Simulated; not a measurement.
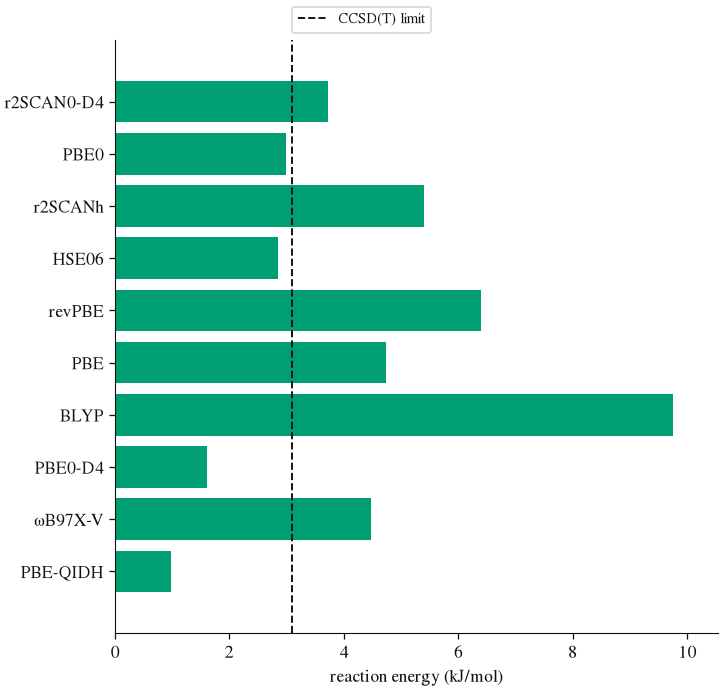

Electronic reaction energy of CH₂BFS (FB1CS1) + H₂O (O) → CH₃BOS (OB1CS1) + HF (F) (SMILES in brackets) at several levels (functionals in def2-TZVPP unless a basis is named), isolated molecules at PBE0-D4 triple-zeta geometries, minima by their frequencies, no zero-point or thermal terms. The line is frozen-core CCSD(T) at the basis limit (MP2 extrapolated from triple and quadruple zeta, plus CCSD(T) less MP2 in a smaller set). PBE-QIDH holds a correlation term that converges slowly with the basis, so part of the distance to the limit is basis error. No dispersion term is added to PBE0, r2SCANh, HSE06, revPBE, PBE, BLYP and PBE-QIDH.

What do zero-point energy and temperature add?

Answer. Zero-point change 0.8 kJ/mol; at 298.15 K and 1 bar the CCSD(T) limit plus thermal terms gives an enthalpy of reaction of 3.3 and a free energy of 7.0 kJ/mol (harmonic PBE0-D4 modes, ideal gas).

Give the values.

Answer.
```tsv
level	kJ/mol	less CCSD(T) limit
r2SCAN0-D4	3.7	0.6
PBE0	3.0	−0.1
r2SCANh	5.4	2.3
HSE06	2.8	−0.2
revPBE	6.4	3.3
PBE	4.7	1.6
BLYP	9.8	6.7
PBE0-D4	1.6	−1.5
ωB97X-V	4.5	1.4
PBE-QIDH	1.0	−2.1
CCSD(T) limit	3.1	0.0
```
